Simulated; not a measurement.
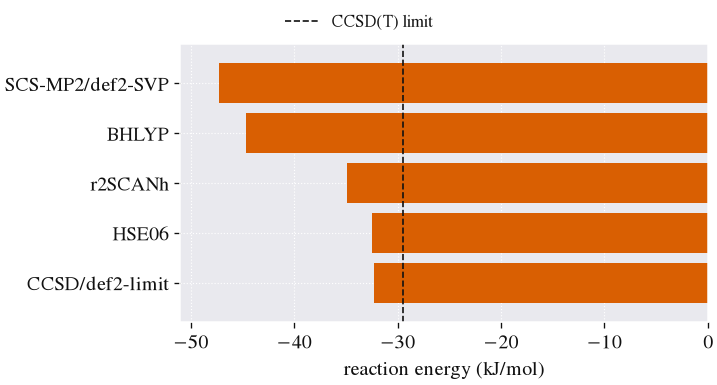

Electronic reaction energy of AlBH₃Cl ([AlH2][BH]Cl) + HF (F) → AlBH₃F (F[BH][AlH2]) + HCl (Cl) (SMILES in brackets) at several levels (functionals in def2-TZVPP unless a basis is named), isolated molecules at PBE0-D4 triple-zeta geometries, minima by their frequencies, no zero-point or thermal terms. The line is frozen-core CCSD(T) at the basis limit (MP2 extrapolated from triple and quadruple zeta, plus CCSD(T) less MP2 in a smaller set). The distance of SCS-MP2/def2-SVP to the limit includes basis error. The limit lies 4.9 kJ/mol from CCSD(T)/def2-TZVPP, so the line itself is uncertain by a part of that.

Which level comes closest to the line (CCSD(T) limit), and which misses most?

Closest CCSD/def2-limit (−32.3 kJ/mol), against −29.5 kJ/mol; farthest SCS-MP2/def2-SVP (−47.2 kJ/mol).

What range do the values span, the line included?

From −47.2 kJ/mol (SCS-MP2/def2-SVP) to −29.5 kJ/mol (CCSD(T) limit).
